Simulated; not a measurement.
# Screened interactions in SrNbO3 (Pm-3m)

Aim: U, U′ and J for the Nb t2g shell of SrNbO3 (Pm-3m).

Calculated with an electronic-structure code; non-magnetic LDA, then constrained RPA, plane waves, PAW.

## Step 1: Set-up

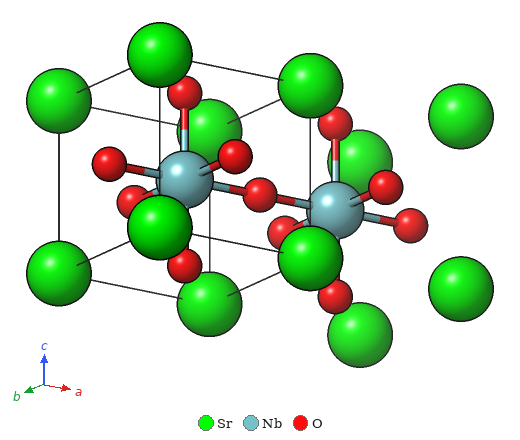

Start, viewed from a free direction; strontium green, niobium teal, oxygen red. 2×1×1 cells are drawn. Some periodic images of atoms are drawn too.

 The program's search for lower electronic states was switched off, so nothing shows that the state found is the lowest. The default PAW set here is soft_2. Its files were made with PBE.

## Step 2: LDA bands and orbital weights

This step: DFT, LDA, plane waves, PAW.

File input.yaml:

```yaml
crystal:
  lattice:
    - [0.0, -3.997, 0.0]
    - [0.0, 0.0, 3.997]
    - [-3.997, 0.0, 0.0]
  atoms:
    - { symbol: Sr, position: [0.0, 0.0, 0.0] }
    - { symbol: Nb, position: [0.5, 0.5, 0.5] }
    - { symbol: O, position: [0.5, 0.5, 0.0] }
    - { symbol: O, position: [0.5, 0.0, 0.5] }
    - { symbol: O, position: [0.0, 0.5, 0.5] }
kpoints:
  mp_grid: { grid: [6, 6, 6] }
  band_path:
    path:
      - [[0.0, 0.0, 0.0], [0.0, 0.5, 0.0], [0.5, 0.5, 0.0], [0.0, 0.0, 0.0], [0.5, 0.5, 0.5], [0.0, 0.5, 0.0]]
      - [[0.5, 0.5, 0.5], [0.5, 0.5, 0.0]]
    npoints: 10
hamiltonian:
  xc: lda
scf:
  occupations: { method: gaussian, width: 0.08 }
  n_extra_bands: 19
  max_iter: 150
  lower_state_search: "off"
output:
  eigenvalues: true
  fatbands: true
  write_density: true
  write_potential: true
  elf: true
  volumetric_format: npy
```

Started as:

```
> dft run input.yaml --threads 8 --pin off --max-ram 18432MiB --backend cpu --events-out ev --progress --plain --runs-dir out
```

Numbers of over 12 decimals in the logs are rounded to 6 here.

What it wrote:

```text
scf.n_extra_bands = 19 over 21 filled bands (N_el = 41.0): the run solves 40 bands
Engine: dft, aarch64-unknown-linux-gnu
Pseudopotentials: kind: paw
Pseudopotential: Sr, paw, valence charge 10, recommended cutoff 420 eV (normal), Sr.paw
Pseudopotential: Nb, paw, valence charge 13, recommended cutoff 420 eV (normal), Nb.paw
Pseudopotential: O, paw, valence charge 6, recommended cutoff 420 eV (normal), O.paw
Functional definition: SPW92
  exchange = slater_x
  correlation = pw_c
Crystal: 5 atoms, lattice volume = 63.856 Å³
Basis set: ecut = 420 eV, 1237 PW (Γ)
Bands: 40, of which v1, the nominal top of the filled ones, is band 21 counted from 1 (20 counted from 0)
Symmetry: 48 space group operations
Space group: Pm-3m (ITA 221), of the structure as read, at distance tolerance 4.0e-5 Å
k-points: 20 of 216
Non-local potential: Sr, projectors of the file, l = 0: 3, l = 1: 2, l = 2: 2
Non-local potential: Nb, projectors of the file, l = 0: 3, l = 1: 2, l = 2: 2, l = 3: 1
Non-local potential: O, projectors of the file, l = 0: 2, l = 1: 2, l = 2: 1
PAW form: soft (Blöchl's): semilocal exchange-correlation on the pseudo side does not see the compensation charge
PAW frozen core: Sr, regenerated for the run's functional, and the local potential with it (the file was generated under x = pbe(κ = 0.804, μ = 0.219515), c = pbe(β = 0.066725))
PAW frozen core: Nb, regenerated for the run's functional, and the local potential with it (the file was generated under x = pbe(κ = 0.804, μ = 0.219515), c = pbe(β = 0.066725))
PAW frozen core: O, regenerated for the run's functional, and the local potential with it (the file was generated under x = pbe(κ = 0.804, μ = 0.219515), c = pbe(β = 0.066725))
PAW one-centre angular grid: Sr, 110 points (default); XC on 64 Gauss nodes
PAW one-centre angular grid: Nb, 590 points (default); XC on 64 Gauss nodes
PAW one-centre angular grid: O, 110 points (default); XC on 64 Gauss nodes
Initial density: superposition of atomic densities (neutral atoms: chi_scale 0, normalization atom), corrected by the library's trained network
Initial wavefunctions: pseudopotential atomic-orbital guess
Functional: x = slater, c = lda
SCF iter   1: F=—  HF=-9560.085315 eV  |F-HF|=—  |Δ(HF+E_count)|=         —  Δρ=1.69e-2  dr2=1.61e-1  ethr=1.77e-3  ⟨swp⟩=7.7  Hψ=4271  notcnv=0  defer=135
preconditioner: auto → Kerker (q_TF=auto, 2.534 Å⁻¹)  [metal: Δε(μ)=0.066 eV  Ē_g=18.873 eV  σ=0.080 eV  W_gap=0.43  n_scr=18 (ndim 8)  ℏωp=25.9 eV  f_vac=0.000  D(μ)=1.71/eV (n_scr^D=6)]
SCF iter   2: F=—  HF=-9560.056054 eV  |F-HF|=—  |Δ(HF+E_count)|=   2.93e-2  Δρ=8.66e-3  dr2=4.90e-2  ethr=3.93e-4  ⟨swp⟩=1.4  Hψ=982  notcnv=0  defer=197
SCF iter   3: F=—  HF=-9560.043817 eV  |F-HF|=—  |Δ(HF+E_count)|=   1.22e-2  Δρ=1.28e-3  dr2=8.67e-4  ethr=1.19e-4  ⟨swp⟩=2.0  Hψ=823  notcnv=0  defer=197
SCF iter   4: F=—  HF=-9560.043562 eV  |F-HF|=—  |Δ(HF+E_count)|=   2.56e-4  Δρ=3.91e-4  dr2=1.94e-4  ethr=2.11e-6  ⟨swp⟩=2.2  Hψ=876  notcnv=0  defer=197
SCF iter   5: F=—  HF=-9560.043507 eV  |F-HF|=—  |Δ(HF+E_count)|=   5.46e-5  Δρ=1.31e-4  dr2=2.73e-5  ethr=4.73e-7  ⟨swp⟩=2.0  Hψ=725  notcnv=0  defer=197
SCF iter   6: F=—  HF=-9560.043500 eV  |F-HF|=—  |Δ(HF+E_count)|=   6.91e-6  Δρ=3.16e-5  dr2=8.89e-7  ethr=6.67e-8  ⟨swp⟩=2.2  Hψ=828  notcnv=0  defer=201
SCF iter   7: F=-9560.043500 eV  HF=-9560.043500 eV  |F-HF|=9.26e-10  |Δ(HF+E_count)|=   2.73e-7  Δρ=4.47e-6  dr2=8.79e-9  ethr=2.44e-10  ⟨swp⟩=11.1  Hψ=4152  notcnv=0
SCF 1 converged in 7 iterations: F = -9560.043500 eV  dr2 = 8.79e-9
  greatest PAW one-centre occupation: 0.997 electrons in one spin orbital (limit 2), on the Nb atom at site 1 (counted from 0), in its partial waves of l = 0
NSCF: frozen V_eff on 62 k-points
SCF converged after 7 iterations
Free energy (F): -9560.043500 eV
Harris-Foulkes:  -9560.043500 eV  (|F-HF|=9.26e-10)
Internal energy: -9560.037757 eV  (E = F + TS)
E sigma→0 (E₀):  -9560.040629 eV
Entropy (-TS):   -0.005743 eV (-1.149 meV/atom)
Fermi energy:    13.581215 eV
--- Per-component energies (eV) ---
  E_band       = -158.227775
  E_kinetic    = 1168.695089
  E_local      = -2417.011215  (includes V_loc(G=0)·N_el)
  E_nonlocal   = 476.521232
  E_hartree    = 767.592585
  E_xc         = -566.397460
  E_vxc        = -657.909219  (∫ρ·V_xc dr)
  E_paw        = -6002.821067  (= ΣΔE_a)
  E_vpaw       = -263.717024  (= ΣTr[D̂ρ^β])
  E_aug_tail   = 0.007513  (compensation charges beyond the density's cutoff)
  E_ewald      = -2987.635027
  E_core_change = 1.010594  (= ΣΔE_core)
  E_smearing   = -0.005743  (= −TS)
  E_closure    = -0.000000  (closes the sum)
  Σ components = -9560.043500   (vs F -9560.043500, Δ=0.00e0)
--- Band table (eV; the first three rows and the last of 20) ---
  k-point 0: bands = [... 17 lower, 9.5667, 9.5667, 9.5667, 12.3787, 12.3787, 12.3787, 15.2095, 15.2095, ... 15 higher]
  k-point 1: bands = [... 17 lower, 8.7292, 9.4712, 9.4712, 12.4511, 13.1143, 13.1143, 15.6037, 15.6532, ... 15 higher]
  k-point 2: bands = [... 17 lower, 8.2282, 9.3835, 9.3835, 12.6081, 14.4578, 14.4578, 16.4744, 16.5453, ... 15 higher]
  k-point 19: bands = [... 17 lower, 9.9580, 9.9580, 9.9580, 16.4915, 16.4915, 16.4915, 16.6062, 16.6062, ... 15 higher]
```

Run time: 1.4 s. Hardware: 8 threads of Arm Neoverse V2, shared host; peak memory 0.4 GiB; 8.9 s of CPU time.

Reading the cycles: dr2 is the Hartree energy of the density residual (eV), the measure of convergence; HF is the Harris–Foulkes estimate of the energy, which meets the free energy F at convergence.

Electronic bands along the path, in eV, zero at the Fermi level:

| point | band 17 | band 18 | band 19 | band 20 | band 21 | band 22 | band 23 | band 24 |
| --- | --- | --- | --- | --- | --- | --- | --- | --- |
| Γ | -4.78 | -4.01 | -4.01 | -4.01 | -1.20 | -1.20 | -1.20 | 1.63 |
| X | -5.86 | -5.52 | -4.23 | -4.23 | -0.89 | 1.58 | 1.58 | 3.30 |
| M | -5.15 | -5.15 | -4.68 | -3.70 | 1.63 | 1.63 | 2.48 | 3.57 |
| Γ | -4.78 | -4.01 | -4.01 | -4.01 | -1.20 | -1.20 | -1.20 | 1.63 |
| R | -7.49 | -3.62 | -3.62 | -3.62 | 2.91 | 2.91 | 2.91 | 3.02 |
| X | -5.86 | -5.52 | -4.23 | -4.23 | -0.89 | 1.58 | 1.58 | 3.30 |
| jump to R | -7.49 | -3.62 | -3.62 | -3.62 | 2.91 | 2.91 | 2.91 | 3.02 |
| M | -5.15 | -5.15 | -4.68 | -3.70 | 1.63 | 1.63 | 2.48 | 3.57 |

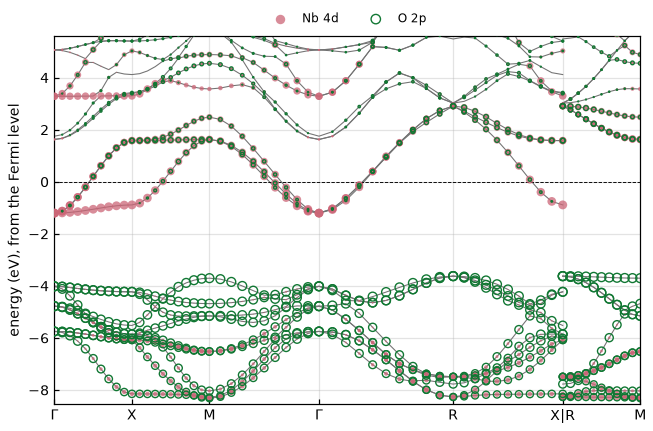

Electronic bands along the path; dots are coloured as in the legend, and their area grows with the weight.

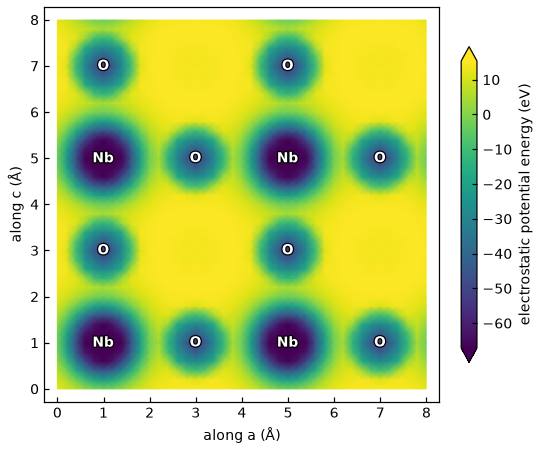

Electrostatic potential energy in the ac plane at fractional y = 0.500, with atoms of Nb and O within 0.2 Å of it. With pseudopotentials it is smooth inside the atoms' cores, unlike the true potential. The map starts off the cell's origin, so that atoms lie inside it.

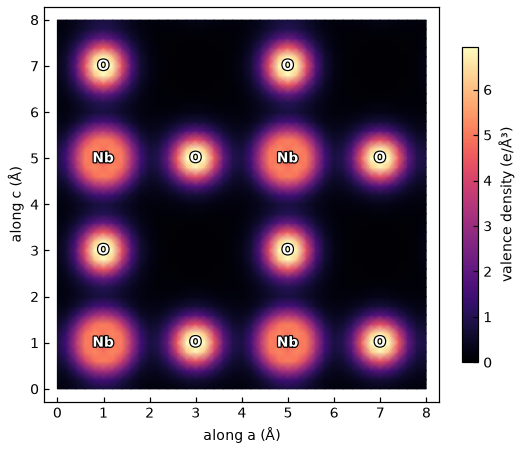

Valence density in the ac plane at fractional y = 0.500, with atoms of Nb and O within 0.2 Å of it. It is the smooth field of the valence electrons, not physical close to the nuclei. The map starts off the cell's origin, so that atoms lie inside it.

## Step 3: Constrained RPA: Nb t2g, bands v1 to c2, 6×6×6 mesh, medium accuracy

Constrained RPA screens the interaction with every transition except those inside the target bands, which a later many-body model would treat itself.

This step: constrained RPA on LDA, plane waves, PAW.

input.yaml, the sections that differ from step 2:

```yaml
kpoints:
  mp_grid: { grid: [6, 6, 6] }
output:
  crpa:
    kmesh: [6, 6, 6]
    target_bands: [v1, c2]
    projections: [{ species: Nb, l: d, shell: 4, orbitals: [dxz, dyz, dxy] }]
  local_orbitals:
    kmesh: [6, 6, 6]
    orbitals: [{ species: Nb, l: d, shell: 4, orbitals: [dxz, dyz, dxy] }]
    window: { bands: [v1, c2] }
    seedname: lo
# crystal, hamiltonian, scf: as in step 2
```

What it wrote:

```text
[...]
Crystal: 5 atoms, lattice volume = 63.856 Å³
Basis set: ecut = 420 eV, 1237 PW (Γ)
Bands: 40, of which v1, the nominal top of the filled ones, is band 21 counted from 1 (20 counted from 0)
Symmetry: 48 space group operations
[...]
k-points: 20 of 216
[...]
SCF iter   1: F=—  HF=-9560.085316 eV  |F-HF|=—  |Δ(HF+E_count)|=         —  Δρ=1.69e-2  dr2=1.61e-1  ethr=1.77e-3  ⟨swp⟩=7.7  Hψ=4271  notcnv=0  defer=135
[...]
SCF iter   7: F=-9560.043500 eV  HF=-9560.043500 eV  |F-HF|=9.20e-10  |Δ(HF+E_count)|=   2.72e-7  Δρ=4.49e-6  dr2=8.84e-9  ethr=2.44e-10  ⟨swp⟩=11.1  Hψ=4136  notcnv=0
SCF 1 converged in 7 iterations: F = -9560.043500 eV  dr2 = 8.84e-9
[...]
NSCF: frozen V_eff on 23 k-points
[...]
cRPA screening: q 1/216
cRPA screening: q 2/216
cRPA screening: q 8/216 (q-point 3)
cRPA screening: q 14/216 (q-point 4)
cRPA screening: q 17/216 (q-point 8)
cRPA screening: q 29/216 (q-point 9)
cRPA screening: q 53/216 (q-point 10)
cRPA screening: q 65/216 (q-point 15)
cRPA screening: q 77/216 (q-point 16)
cRPA screening: q 89/216 (q-point 22)
cRPA screening: q 92/216 (q-point 44)
cRPA screening: q 100/216 (q-point 45)
cRPA screening: q 124/216 (q-point 46)
cRPA screening: q 136/216 (q-point 51)
cRPA screening: q 160/216 (q-point 52)
cRPA screening: q 184/216 (q-point 58)
cRPA screening: q 190/216 (q-point 87)
cRPA screening: q 198/216 (q-point 88)
cRPA screening: q 210/216 (q-point 94)
cRPA screening: q 216/216 (q-point 130)
SCF converged after 7 iterations
Free energy (F): -9560.043500 eV
[...]
Internal energy: -9560.037757 eV  (E = F + TS)
E sigma→0 (E₀):  -9560.040629 eV
Entropy (-TS):   -0.005743 eV (-1.149 meV/atom)
Fermi energy:    13.581215 eV
[...]
--- Band table (eV; the first three rows and the last of 20) ---
  k-point 0: bands = [... 17 lower, 9.5667, 9.5667, 9.5667, 12.3787, 12.3787, 12.3787, 15.2095, 15.2095, ... 15 higher]
  k-point 1: bands = [... 17 lower, 8.7292, 9.4712, 9.4712, 12.4511, 13.1143, 13.1143, 15.6037, 15.6532, ... 15 higher]
  k-point 2: bands = [... 17 lower, 8.2282, 9.3835, 9.3835, 12.6081, 14.4578, 14.4578, 16.4744, 16.5453, ... 15 higher]
  k-point 19: bands = [... 17 lower, 9.9580, 9.9580, 9.9580, 16.4915, 16.4915, 16.4915, 16.6062, 16.6062, ... 15 higher]
--- cRPA (band scheme, projected local orbitals): target bands 21..23 (1-based), 3 Wannier function(s), 6×6×6 mesh, 46 bands' worth read of 51 solved, ecut_chi 136.0 eV, v(q+G=0) probe_charge, pair densities all_electron ---
  bands read: the sum over 46 bands ends inside a degenerate multiplet in 16 slots, whose members it reads at an even weight; the widest, k=0: bands 45 to 47 (counted from 1) at 2/3 each
  χ-basis size per q: N_G = 208..251
  window electrons = 1.0000, filled by tetrahedron_uncorrected; constrained ε̄⁻¹(q = 0, 0) head = 0.219094; min gauge Gram eig = 0.4977
  Kanamori averages over each shell's own Wannier functions (sites counted from 0, functions from 1):
    Site 1, 4D, 3 of 5 d orbitals (Wannier functions 1, 2, 3; wannier90's mr 2, 3, 5):
      screened: U = 2.9321 eV, U' = 2.3944 eV, J = 0.2711 eV
      screened, to within: U = 3.7e-3 eV, U' = 3.7e-3 eV, J = 4.3e-4 eV
      bare: V = 10.6054 eV, V' = 9.8183 eV, J = 0.3750 eV
  Hermiticity witness max|P − P†| over intra, direct and exchange elements: 2.66e-15 eV (screened), 9.18e-20 eV (bare)
  Reality witness max|Im| over intra, direct and exchange elements: 4.11e-19 eV (screened), 9.92e-19 eV (bare)
```

The job ended after 61 s (8 threads; peak memory 0.81 GiB).

Numbers from this step:

| Item | Value |
| --- | --- |
| U | 2.932 eV |
| U prime (inter-orbital) | 2.394 eV |
| J | 0.2711 eV |
| bare V | 10.61 eV |
| bare J | 0.3750 eV |
| stated bound on U | 0.003672 eV |
| U over bare V | 0.2765 |
| electrons in the window | 1.0000 |
| head of the constrained inverse dielectric matrix | 0.2191 |
| least eigenvalue of the projection's overlap | 0.4977 |
| target functions | 3 |
| bands in the sums | 46 |
| r.m.s. miss of the model bands | 0.02096 eV |
| width of the target bands | 4.113 eV |
| weight of the projected orbitals in the window | 0.7077 |

On the Nb t2g shell, screening brings the on-site interaction from 10.6 eV down to U = 2.93 eV.

Kanamori averages over each shell's functions. Crpa shells, by row:

| site | element | shell | orbitals | U (eV) | U' (eV) | J (eV) | bare V (eV) | bare V' (eV) | bare J (eV) | bound on U (eV) |
| --- | --- | --- | --- | --- | --- | --- | --- | --- | --- | --- |
| 2 | Nb | 4D | 3 | 2.932 | 2.394 | 0.2711 | 10.61 | 9.818 | 0.375 | 0.003672 |

Density-density elements U_iijj, eV. U matrix, by row:

| orbital | Nb2 dxz | Nb2 dyz | Nb2 dxy |
| --- | --- | --- | --- |
| Nb2 dxz | 2.932 | 2.394 | 2.394 |
| Nb2 dyz | 2.394 | 2.932 | 2.394 |
| Nb2 dxy | 2.394 | 2.394 | 2.932 |

Exchange elements U_ijji, eV. J matrix, by row:

| orbital | Nb2 dxz | Nb2 dyz | Nb2 dxy |
| --- | --- | --- | --- |
| Nb2 dxz | - | 0.271 | 0.271 |
| Nb2 dyz | 0.271 | - | 0.271 |
| Nb2 dxy | 0.271 | 0.271 | - |

Projected local orbitals of the target window. Electronic bands along the path, in eV, zero at the Fermi level; # counts the bands kept:

| point | #1 | #2 | #3 |
| --- | --- | --- | --- |
| Γ | -1.20 | -1.20 | -1.20 |
| X | -0.89 | 1.58 | 1.58 |
| M | 1.63 | 1.63 | 2.48 |
| Γ | -1.20 | -1.20 | -1.20 |
| R | 2.91 | 2.91 | 2.91 |
| X | -0.89 | 1.58 | 1.58 |
| jump to R | 2.91 | 2.91 | 2.91 |
| M | 1.63 | 1.63 | 2.48 |

The same for Kohn-Sham, solved directly:

| point | #1 | #2 | #3 |
| --- | --- | --- | --- |
| Γ | -1.20 | -1.20 | -1.20 |
| X | -0.89 | 1.58 | 1.58 |
| M | 1.63 | 1.63 | 2.48 |
| Γ | -1.20 | -1.20 | -1.20 |
| R | 2.91 | 2.91 | 2.91 |
| X | -0.89 | 1.58 | 1.58 |
| R | 2.91 | 2.91 | 2.91 |
| M | 1.63 | 1.63 | 2.48 |

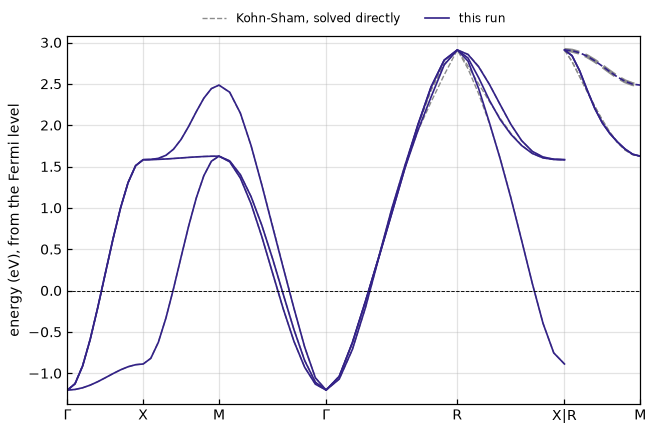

Electronic bands along the path; dashed: Kohn-Sham, solved directly.

Onsite levels, by row:

| orbital | level less Fermi level (eV) |
| --- | --- |
| Nb2 dxz | 1.102 |
| Nb2 dyz | 1.102 |
| Nb2 dxy | 1.102 |

Largest distinct elements between sites. Hoppings, by row:

| from | to | cell | distance (Å) | t (eV) |
| --- | --- | --- | --- | --- |
| Nb2 dyz | Nb2 dyz | -1 0 0 | 3.997 | -0.4337 |
| Nb2 dyz | Nb2 dyz | -1 -1 0 | 5.653 | -0.0987 |
| Nb2 dyz | Nb2 dyz | 0 0 1 | 3.997 | -0.0594 |
| Nb2 dxy | Nb2 dxy | -2 0 0 | 7.994 | 0.0334 |
| Nb2 dxy | Nb2 dxy | -1 0 2 | 8.938 | -0.014 |
| Nb2 dyz | Nb2 dyz | -1 -1 1 | 6.923 | -0.0077 |
| Nb2 dxy | Nb2 dxz | -1 1 0 | 5.653 | 0.0069 |
| Nb2 dyz | Nb2 dxy | 2 1 1 | 9.791 | -0.0057 |
| Nb2 dxy | Nb2 dxy | 0 0 -3 | 11.99 | -0.0053 |
| Nb2 dxz | Nb2 dxz | 0 -2 2 | 11.3 | -0.0049 |
| Nb2 dxy | Nb2 dxy | -2 -1 0 | 8.938 | 0.0043 |
| Nb2 dxy | Nb2 dxz | -1 -1 -1 | 6.923 | -0.0028 |

[end of part 1 of 2]

[Paths, hosts, dates, memory and timing lines, banners, echoed tables and standing remarks are left out of the program output.]

[Logs are printed without paths, hosts, clocks, repeated set-up lines and the standing remarks that a program may print on its own settings, such as how far it seeks lower states.]

[Runs of the session that timed out or met a known fault of the program may be left out.]

[Hosts, paths, dates, database ids (printed as entryN), source tags and the programs' standing remarks are cut or masked in the printed files.]
